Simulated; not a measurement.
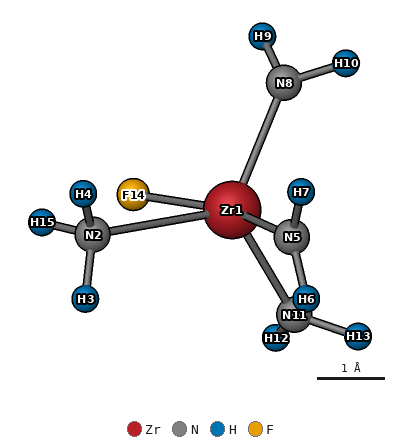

*The starting structure (ball-and-stick view, seen at a tilt; atoms are numbered from 1 in the order of the input). Sticks mark near contacts.*

**Molecular dynamics of ZrN$_{4}$H$_{9}$F (part 1 of 4)**

The run: molecular dynamics of ZrN$_{4}$H$_{9}$F. Method and program: RKS PBE/def2-SVP.

It belongs to a series of runs on one base structure; here: dynamics from the highest image of the converged band. Figures and captions count atoms from 1; the log counts them from 0 in places.

**Input**
```yaml
crystal:
  periodic: [false, false, false]
  atoms:
    - { symbol: Zr, position_ang: [-0.621302, 0.01279, 0.025227] }
    - { symbol: "N", position_ang: [-0.064114, -0.026487, 2.403483] }
    - { symbol: H, position_ang: [0.39912, -0.896655, 2.699125] }
    - { symbol: H, position_ang: [0.543942, 0.741879, 2.716628] }
    - { symbol: "N", position_ang: [1.463241, -0.037127, -0.244451] }
    - { symbol: H, position_ang: [2.065041, -0.870875, -0.248627] }
    - { symbol: H, position_ang: [2.094972, 0.774277, -0.220431] }
    - { symbol: "N", position_ang: [-0.870551, 1.822062, -0.938126] }
    - { symbol: H, position_ang: [-1.736166, 2.37453, -0.895259] }
    - { symbol: H, position_ang: [-0.333147, 2.141101, -1.752426] }
    - { symbol: "N", position_ang: [-0.952653, -1.752252, -0.993013] }
    - { symbol: H, position_ang: [-1.839945, -2.269949, -0.965357] }
    - { symbol: H, position_ang: [-0.427316, -2.068227, -1.816356] }
    - { symbol: F, position_ang: [-2.34412, 0.025367, 1.030908] }
    - { symbol: H, position_ang: [-0.958701, 0.040967, 2.911676] }
basis:
  gaussian: { orbitals: def2-SVP }
hamiltonian:
  xc: pbe
md:
  timestep: 0.5
  n_steps: 200
  ensemble: nve
  temperature: 100.0
  initial_velocities: maxwell_boltzmann
  seed: 5186
```

Run as:
```bash
dft run input.yaml --threads 4 --pin off --max-ram 5120MiB --backend cpu --events-out ev --progress --plain --runs-dir out
```

**The program's output**
```
Engine: dft, aarch64-unknown-linux-gnu
Functional definition: PBE
  parameter kappa = 0.804
  parameter beta = 0.06672455060314922
  exchange = pbe_x(kappa = kappa, mu = beta*pi^2/3)
  correlation = pbe_c(beta = beta)
1636 factors; their error is unknown
mean field evaluation 1: about -10061.7019 eV, gradient 1.3e2 eV
mean field evaluation 2: about -9868.6951 eV, gradient 2.8e2 eV
mean field evaluation 4: about -10092.2080 eV, gradient 2.4e1 eV
mean field evaluation 8: about -10093.6220 eV, gradient 3.9e-1 eV
mean field evaluation 16: about -10093.5567 eV, gradient 6.8e-4 eV
mean field -10093.55669378 eV, -370.9313668381 hartree, gradient 4.6e-5 eV, S^2 0.000000; 0 other end points of the search recorded, 0 dependent functions left out
the calculation of the forces begins
reference -10093.55679414 eV, -370.9313705262 hartree; 29, 29 occupied and 117, 117 virtual orbitals, 1636 factors
md step     0: t =     0.00 fs  T =   100.0 K  F+E_penalty+E_count = -10093.55669378 eV  E_kin = 0.168038 eV  conserved = -10093.38865579 eV  (32 SCF iters)
these checks for a lower state are left out or cut short: starts, cluster_reference, orbital_swaps, neighbouring_geometries, increment
1636 factors; their error is unknown
mean field -10093.55342485 eV, -370.9312467069 hartree, gradient 1.6e-5 eV, S^2 0.000000; 0 other end points of the search recorded, 0 dependent functions left out
the calculation of the forces begins
reference -10093.55352517 eV, -370.9312503937 hartree; 29, 29 occupied and 117, 117 virtual orbitals, 1636 factors
md step     1: t =     0.50 fs  T =    98.1 K  F+E_penalty+E_count = -10093.55342485 eV  E_kin = 0.164839 eV  conserved = -10093.38858564 eV  (33 SCF iters)
[... from here on the SCF iterations and repeated set-up lines of each step are left out, up to the last step ...]
md step     2: t =     1.00 fs  T =    93.0 K  F+E_penalty+E_count = -10093.54463574 eV  E_kin = 0.156232 eV  conserved = -10093.38840401 eV  (33 SCF iters)
md step     3: t =     1.50 fs  T =    86.3 K  F+E_penalty+E_count = -10093.53316060 eV  E_kin = 0.144978 eV  conserved = -10093.38818301 eV  (32 SCF iters)
md step     4: t =     2.00 fs  T =    80.0 K  F+E_penalty+E_count = -10093.52245883 eV  E_kin = 0.134453 eV  conserved = -10093.38800580 eV  (33 SCF iters)
md step     5: t =     2.50 fs  T =    75.8 K  F+E_penalty+E_count = -10093.51531048 eV  E_kin = 0.127374 eV  conserved = -10093.38793606 eV  (32 SCF iters)
md step     6: t =     3.00 fs  T =    74.3 K  F+E_penalty+E_count = -10093.51281766 eV  E_kin = 0.124824 eV  conserved = -10093.38799409 eV  (33 SCF iters)
md step     7: t =     3.50 fs  T =    74.9 K  F+E_penalty+E_count = -10093.51408457 eV  E_kin = 0.125934 eV  conserved = -10093.38815026 eV  (33 SCF iters)
md step     8: t =     4.00 fs  T =    76.4 K  F+E_penalty+E_count = -10093.51667886 eV  E_kin = 0.128341 eV  conserved = -10093.38833779 eV  (33 SCF iters)
md step     9: t =     4.50 fs  T =    76.9 K  F+E_penalty+E_count = -10093.51767735 eV  E_kin = 0.129199 eV  conserved = -10093.38847843 eV  (33 SCF iters)
md step    10: t =     5.00 fs  T =    75.2 K  F+E_penalty+E_count = -10093.51489313 eV  E_kin = 0.126382 eV  conserved = -10093.38851128 eV  (33 SCF iters)
md step    11: t =     5.50 fs  T =    71.1 K  F+E_penalty+E_count = -10093.50782754 eV  E_kin = 0.119411 eV  conserved = -10093.38841617 eV  (33 SCF iters)
md step    12: t =     6.00 fs  T =    65.3 K  F+E_penalty+E_count = -10093.49797700 eV  E_kin = 0.109752 eV  conserved = -10093.38822492 eV  (33 SCF iters)
md step    13: t =     6.50 fs  T =    59.7 K  F+E_penalty+E_count = -10093.48832438 eV  E_kin = 0.100310 eV  conserved = -10093.38801402 eV  (32 SCF iters)
md step    14: t =     7.00 fs  T =    56.1 K  F+E_penalty+E_count = -10093.48214343 eV  E_kin = 0.094268 eV  conserved = -10093.38787542 eV  (33 SCF iters)
md step    15: t =     7.50 fs  T =    55.8 K  F+E_penalty+E_count = -10093.48157620 eV  E_kin = 0.093701 eV  conserved = -10093.38787481 eV  (32 SCF iters)
md step    16: t =     8.00 fs  T =    58.7 K  F+E_penalty+E_count = -10093.48662624 eV  E_kin = 0.098608 eV  conserved = -10093.38801800 eV  (33 SCF iters)
md step    17: t =     8.50 fs  T =    63.6 K  F+E_penalty+E_count = -10093.49507252 eV  E_kin = 0.106825 eV  conserved = -10093.38824704 eV  (32 SCF iters)
md step    18: t =     9.00 fs  T =    68.4 K  F+E_penalty+E_count = -10093.50336193 eV  E_kin = 0.114893 eV  conserved = -10093.38846853 eV  (33 SCF iters)
md step    19: t =     9.50 fs  T =    71.1 K  F+E_penalty+E_count = -10093.50805159 eV  E_kin = 0.119455 eV  conserved = -10093.38859659 eV  (34 SCF iters)
md step    20: t =    10.00 fs  T =    70.6 K  F+E_penalty+E_count = -10093.50714546 eV  E_kin = 0.118558 eV  conserved = -10093.38858727 eV  (33 SCF iters)
md step    21: t =    10.50 fs  T =    66.9 K  F+E_penalty+E_count = -10093.50078673 eV  E_kin = 0.112335 eV  conserved = -10093.38845185 eV  (33 SCF iters)
md step    22: t =    11.00 fs  T =    61.2 K  F+E_penalty+E_count = -10093.49108959 eV  E_kin = 0.102841 eV  conserved = -10093.38824843 eV  (32 SCF iters)
md step    23: t =    11.50 fs  T =    55.4 K  F+E_penalty+E_count = -10093.48123315 eV  E_kin = 0.093175 eV  conserved = -10093.38805827 eV  (33 SCF iters)
md step    24: t =    12.00 fs  T =    51.3 K  F+E_penalty+E_count = -10093.47419003 eV  E_kin = 0.086235 eV  conserved = -10093.38795493 eV  (33 SCF iters)
md step    25: t =    12.50 fs  T =    49.7 K  F+E_penalty+E_count = -10093.47157515 eV  E_kin = 0.083599 eV  conserved = -10093.38797647 eV  (32 SCF iters)
md step    26: t =    13.00 fs  T =    50.5 K  F+E_penalty+E_count = -10093.47304968 eV  E_kin = 0.084938 eV  conserved = -10093.38811148 eV  (32 SCF iters)
md step    27: t =    13.50 fs  T =    52.5 K  F+E_penalty+E_count = -10093.47649922 eV  E_kin = 0.088195 eV  conserved = -10093.38830434 eV  (33 SCF iters)
md step    28: t =    14.00 fs  T =    53.8 K  F+E_penalty+E_count = -10093.47890622 eV  E_kin = 0.090430 eV  conserved = -10093.38847655 eV  (32 SCF iters)
md step    29: t =    14.50 fs  T =    53.0 K  F+E_penalty+E_count = -10093.47758086 eV  E_kin = 0.089025 eV  conserved = -10093.38855603 eV  (33 SCF iters)
md step    30: t =    15.00 fs  T =    49.3 K  F+E_penalty+E_count = -10093.47129243 eV  E_kin = 0.082789 eV  conserved = -10093.38850370 eV  (33 SCF iters)
md step    31: t =    15.50 fs  T =    43.2 K  F+E_penalty+E_count = -10093.46087546 eV  E_kin = 0.072545 eV  conserved = -10093.38833092 eV  (34 SCF iters)
md step    32: t =    16.00 fs  T =    36.3 K  F+E_penalty+E_count = -10093.44903987 eV  E_kin = 0.060940 eV  conserved = -10093.38810027 eV  (33 SCF iters)
md step    33: t =    16.50 fs  T =    30.6 K  F+E_penalty+E_count = -10093.43938556 eV  E_kin = 0.051481 eV  conserved = -10093.38790417 eV  (33 SCF iters)
md step    34: t =    17.00 fs  T =    28.1 K  F+E_penalty+E_count = -10093.43496521 eV  E_kin = 0.047140 eV  conserved = -10093.38782504 eV  (25 SCF iters)
md step    35: t =    17.50 fs  T =    29.2 K  F+E_penalty+E_count = -10093.43701045 eV  E_kin = 0.049115 eV  conserved = -10093.38789574 eV  (25 SCF iters)
md step    36: t =    18.00 fs  T =    33.5 K  F+E_penalty+E_count = -10093.44442550 eV  E_kin = 0.056342 eV  conserved = -10093.38808301 eV  (34 SCF iters)
md step    37: t =    18.50 fs  T =    39.3 K  F+E_penalty+E_count = -10093.45429599 eV  E_kin = 0.065991 eV  conserved = -10093.38830518 eV  (34 SCF iters)
md step    38: t =    19.00 fs  T =    44.4 K  F+E_penalty+E_count = -10093.46314921 eV  E_kin = 0.074678 eV  conserved = -10093.38847168 eV  (33 SCF iters)
md step    39: t =    19.50 fs  T =    47.5 K  F+E_penalty+E_count = -10093.46836415 eV  E_kin = 0.079843 eV  conserved = -10093.38852155 eV  (34 SCF iters)
md step    40: t =    20.00 fs  T =    48.0 K  F+E_penalty+E_count = -10093.46913199 eV  E_kin = 0.080688 eV  conserved = -10093.38844443 eV  (32 SCF iters)
md step    41: t =    20.50 fs  T =    46.6 K  F+E_penalty+E_count = -10093.46663088 eV  E_kin = 0.078351 eV  conserved = -10093.38827982 eV  (34 SCF iters)
md step    42: t =    21.00 fs  T =    44.8 K  F+E_penalty+E_count = -10093.46341591 eV  E_kin = 0.075317 eV  conserved = -10093.38809915 eV  (32 SCF iters)
md step    43: t =    21.50 fs  T =    44.2 K  F+E_penalty+E_count = -10093.46230233 eV  E_kin = 0.074324 eV  conserved = -10093.38797798 eV  (33 SCF iters)
md step    44: t =    22.00 fs  T =    46.0 K  F+E_penalty+E_count = -10093.46518130 eV  E_kin = 0.077214 eV  conserved = -10093.38796747 eV  (32 SCF iters)
md step    45: t =    22.50 fs  T =    50.1 K  F+E_penalty+E_count = -10093.47221907 eV  E_kin = 0.084144 eV  conserved = -10093.38807461 eV  (33 SCF iters)
md step    46: t =    23.00 fs  T =    55.6 K  F+E_penalty+E_count = -10093.48174379 eV  E_kin = 0.093483 eV  conserved = -10093.38826060 eV  (32 SCF iters)
md step    47: t =    23.50 fs  T =    60.9 K  F+E_penalty+E_count = -10093.49085312 eV  E_kin = 0.102397 eV  conserved = -10093.38845566 eV  (32 SCF iters)
md step    48: t =    24.00 fs  T =    64.2 K  F+E_penalty+E_count = -10093.49650580 eV  E_kin = 0.107920 eV  conserved = -10093.38858540 eV  (32 SCF iters)
md step    49: t =    24.50 fs  T =    64.3 K  F+E_penalty+E_count = -10093.49668809 eV  E_kin = 0.108090 eV  conserved = -10093.38859775 eV  (32 SCF iters)
md step    50: t =    25.00 fs  T =    61.1 K  F+E_penalty+E_count = -10093.49122594 eV  E_kin = 0.102743 eV  conserved = -10093.38848327 eV  (33 SCF iters)
md step    51: t =    25.50 fs  T =    55.7 K  F+E_penalty+E_count = -10093.48192257 eV  E_kin = 0.093640 eV  conserved = -10093.38828249 eV  (33 SCF iters)
md step    52: t =    26.00 fs  T =    49.9 K  F+E_penalty+E_count = -10093.47191901 eV  E_kin = 0.083846 eV  conserved = -10093.38807317 eV  (34 SCF iters)
md step    53: t =    26.50 fs  T =    45.5 K  F+E_penalty+E_count = -10093.46448028 eV  E_kin = 0.076541 eV  conserved = -10093.38793940 eV  (34 SCF iters)
md step    54: t =    27.00 fs  T =    43.9 K  F+E_penalty+E_count = -10093.46169438 eV  E_kin = 0.073761 eV  conserved = -10093.38793292 eV  (32 SCF iters)
md step    55: t =    27.50 fs  T =    45.0 K  F+E_penalty+E_count = -10093.46367250 eV  E_kin = 0.075624 eV  conserved = -10093.38804864 eV  (34 SCF iters)
md step    56: t =    28.00 fs  T =    47.8 K  F+E_penalty+E_count = -10093.46862433 eV  E_kin = 0.080396 eV  conserved = -10093.38822844 eV  (33 SCF iters)
md step    57: t =    28.50 fs  T =    50.8 K  F+E_penalty+E_count = -10093.47375199 eV  E_kin = 0.085361 eV  conserved = -10093.38839095 eV  (33 SCF iters)
md step    58: t =    29.00 fs  T =    52.4 K  F+E_penalty+E_count = -10093.47651417 eV  E_kin = 0.088047 eV  conserved = -10093.38846747 eV  (33 SCF iters)
md step    59: t =    29.50 fs  T =    51.9 K  F+E_penalty+E_count = -10093.47569348 eV  E_kin = 0.087263 eV  conserved = -10093.38843033 eV  (34 SCF iters)
md step    60: t =    30.00 fs  T =    49.7 K  F+E_penalty+E_count = -10093.47184335 eV  E_kin = 0.083545 eV  conserved = -10093.38829866 eV  (32 SCF iters)
md step    61: t =    30.50 fs  T =    46.9 K  F+E_penalty+E_count = -10093.46699612 eV  E_kin = 0.078867 eV  conserved = -10093.38812885 eV  (33 SCF iters)
md step    62: t =    31.00 fs  T =    45.1 K  F+E_penalty+E_count = -10093.46378846 eV  E_kin = 0.075797 eV  conserved = -10093.38799109 eV  (34 SCF iters)
md step    63: t =    31.50 fs  T =    45.5 K  F+E_penalty+E_count = -10093.46436315 eV  E_kin = 0.076420 eV  conserved = -10093.38794286 eV  (33 SCF iters)
md step    64: t =    32.00 fs  T =    48.5 K  F+E_penalty+E_count = -10093.46946883 eV  E_kin = 0.081462 eV  conserved = -10093.38800672 eV  (33 SCF iters)
md step    65: t =    32.50 fs  T =    53.5 K  F+E_penalty+E_count = -10093.47810275 eV  E_kin = 0.089940 eV  conserved = -10093.38816278 eV  (33 SCF iters)
md step    66: t =    33.00 fs  T =    59.2 K  F+E_penalty+E_count = -10093.48782688 eV  E_kin = 0.099472 eV  conserved = -10093.38835519 eV  (32 SCF iters)
md step    67: t =    33.50 fs  T =    63.8 K  F+E_penalty+E_count = -10093.49563848 eV  E_kin = 0.107125 eV  conserved = -10093.38851387 eV  (32 SCF iters)
md step    68: t =    34.00 fs  T =    65.8 K  F+E_penalty+E_count = -10093.49906630 eV  E_kin = 0.110486 eV  conserved = -10093.38857989 eV  (33 SCF iters)
md step    69: t =    34.50 fs  T =    64.6 K  F+E_penalty+E_count = -10093.49708968 eV  E_kin = 0.108562 eV  conserved = -10093.38852787 eV  (33 SCF iters)
md step    70: t =    35.00 fs  T =    60.8 K  F+E_penalty+E_count = -10093.49052707 eV  E_kin = 0.102149 eV  conserved = -10093.38837817 eV  (33 SCF iters)
md step    71: t =    35.50 fs  T =    55.7 K  F+E_penalty+E_count = -10093.48170909 eV  E_kin = 0.093517 eV  conserved = -10093.38819223 eV  (33 SCF iters)
md step    72: t =    36.00 fs  T =    50.9 K  F+E_penalty+E_count = -10093.47351970 eV  E_kin = 0.085471 eV  conserved = -10093.38804827 eV  (34 SCF iters)
md step    73: t =    36.50 fs  T =    47.7 K  F+E_penalty+E_count = -10093.46818698 eV  E_kin = 0.080181 eV  conserved = -10093.38800565 eV  (33 SCF iters)
md step    74: t =    37.00 fs  T =    46.6 K  F+E_penalty+E_count = -10093.46637058 eV  E_kin = 0.078294 eV  conserved = -10093.38807612 eV  (33 SCF iters)
md step    75: t =    37.50 fs  T =    46.9 K  F+E_penalty+E_count = -10093.46697938 eV  E_kin = 0.078760 eV  conserved = -10093.38821963 eV  (33 SCF iters)
md step    76: t =    38.00 fs  T =    47.3 K  F+E_penalty+E_count = -10093.46778498 eV  E_kin = 0.079419 eV  conserved = -10093.38836615 eV  (33 SCF iters)
md step    77: t =    38.50 fs  T =    46.4 K  F+E_penalty+E_count = -10093.46650209 eV  E_kin = 0.078053 eV  conserved = -10093.38844925 eV  (32 SCF iters)
md step    78: t =    39.00 fs  T =    43.7 K  F+E_penalty+E_count = -10093.46182368 eV  E_kin = 0.073391 eV  conserved = -10093.38843313 eV  (34 SCF iters)
md step    79: t =    39.50 fs  T =    39.1 K  F+E_penalty+E_count = -10093.45398785 eV  E_kin = 0.065665 eV  conserved = -10093.38832335 eV  (34 SCF iters)
md step    80: t =    40.00 fs  T =    33.6 K  F+E_penalty+E_count = -10093.44469906 eV  E_kin = 0.056538 eV  conserved = -10093.38816142 eV  (34 SCF iters)
md step    81: t =    40.50 fs  T =    28.8 K  F+E_penalty+E_count = -10093.43648244 eV  E_kin = 0.048475 eV  conserved = -10093.38800770 eV  (34 SCF iters)
md step    82: t =    41.00 fs  T =    26.1 K  F+E_penalty+E_count = -10093.43173704 eV  E_kin = 0.043818 eV  conserved = -10093.38791943 eV  (34 SCF iters)
md step    83: t =    41.50 fs  T =    26.1 K  F+E_penalty+E_count = -10093.43183991 eV  E_kin = 0.043910 eV  conserved = -10093.38792952 eV  (33 SCF iters)
md step    84: t =    42.00 fs  T =    28.9 K  F+E_penalty+E_count = -10093.43663088 eV  E_kin = 0.048596 eV  conserved = -10093.38803442 eV  (32 SCF iters)
md step    85: t =    42.50 fs  T =    33.5 K  F+E_penalty+E_count = -10093.44446802 eV  E_kin = 0.056273 eV  conserved = -10093.38819550 eV  (33 SCF iters)
md step    86: t =    43.00 fs  T =    38.4 K  F+E_penalty+E_count = -10093.45283259 eV  E_kin = 0.064479 eV  conserved = -10093.38835353 eV  (34 SCF iters)
md step    87: t =    43.50 fs  T =    42.1 K  F+E_penalty+E_count = -10093.45925690 eV  E_kin = 0.070806 eV  conserved = -10093.38845057 eV  (34 SCF iters)
md step    88: t =    44.00 fs  T =    43.9 K  F+E_penalty+E_count = -10093.46222839 eV  E_kin = 0.073776 eV  conserved = -10093.38845227 eV  (34 SCF iters)
md step    89: t =    44.50 fs  T =    43.7 K  F+E_penalty+E_count = -10093.46172100 eV  E_kin = 0.073358 eV  conserved = -10093.38836266 eV  (34 SCF iters)
md step    90: t =    45.00 fs  T =    42.2 K  F+E_penalty+E_count = -10093.45912656 eV  E_kin = 0.070902 eV  conserved = -10093.38822473 eV  (34 SCF iters)
md step    91: t =    45.50 fs  T =    40.8 K  F+E_penalty+E_count = -10093.45658484 eV  E_kin = 0.068482 eV  conserved = -10093.38810318 eV  (34 SCF iters)
md step    92: t =    46.00 fs  T =    40.4 K  F+E_penalty+E_count = -10093.45598228 eV  E_kin = 0.067927 eV  conserved = -10093.38805519 eV  (33 SCF iters)
md step    93: t =    46.50 fs  T =    41.6 K  F+E_penalty+E_count = -10093.45807153 eV  E_kin = 0.069969 eV  conserved = -10093.38810282 eV  (33 SCF iters)
md step    94: t =    47.00 fs  T =    44.0 K  F+E_penalty+E_count = -10093.46212886 eV  E_kin = 0.073905 eV  conserved = -10093.38822339 eV  (32 SCF iters)
md step    95: t =    47.50 fs  T =    46.4 K  F+E_penalty+E_count = -10093.46629726 eV  E_kin = 0.077935 eV  conserved = -10093.38836261 eV  (33 SCF iters)
md step    96: t =    48.00 fs  T =    47.6 K  F+E_penalty+E_count = -10093.46842261 eV  E_kin = 0.079962 eV  conserved = -10093.38846053 eV  (32 SCF iters)
md step    97: t =    48.50 fs  T =    46.7 K  F+E_penalty+E_count = -10093.46698358 eV  E_kin = 0.078507 eV  conserved = -10093.38847677 eV  (34 SCF iters)
md step    98: t =    49.00 fs  T =    43.6 K  F+E_penalty+E_count = -10093.46172570 eV  E_kin = 0.073322 eV  conserved = -10093.38840419 eV  (34 SCF iters)
md step    99: t =    49.50 fs  T =    39.0 K  F+E_penalty+E_count = -10093.45378077 eV  E_kin = 0.065512 eV  conserved = -10093.38826857 eV  (34 SCF iters)
md step   100: t =    50.00 fs  T =    34.0 K  F+E_penalty+E_count = -10093.44526795 eV  E_kin = 0.057150 eV  conserved = -10093.38811766 eV  (33 SCF iters)
md step   101: t =    50.50 fs  T =    30.1 K  F+E_penalty+E_count = -10093.43854764 eV  E_kin = 0.050544 eV  conserved = -10093.38800378 eV  (33 SCF iters)
md step   102: t =    51.00 fs  T =    28.2 K  F+E_penalty+E_count = -10093.43540175 eV  E_kin = 0.047436 eV  conserved = -10093.38796550 eV  (34 SCF iters)
md step   103: t =    51.50 fs  T =    28.8 K  F+E_penalty+E_count = -10093.43643171 eV  E_kin = 0.048418 eV  conserved = -10093.38801368 eV  (33 SCF iters)
md step   104: t =    52.00 fs  T =    31.4 K  F+E_penalty+E_count = -10093.44089059 eV  E_kin = 0.052763 eV  conserved = -10093.38812738 eV  (34 SCF iters)
md step   105: t =    52.50 fs  T =    35.0 K  F+E_penalty+E_count = -10093.44701343 eV  E_kin = 0.058752 eV  conserved = -10093.38826135 eV  (34 SCF iters)
md step   106: t =    53.00 fs  T =    38.3 K  F+E_penalty+E_count = -10093.45272766 eV  E_kin = 0.064365 eV  conserved = -10093.38836241 eV  (34 SCF iters)
```

A run of the PBE/def2-SVP dynamics calculation behind this (15 atoms in its input) took 6.4 min on 4 threads of Arm Neoverse V2, with a peak memory of 0.22 GiB. The host was shared, and the program was a development build.
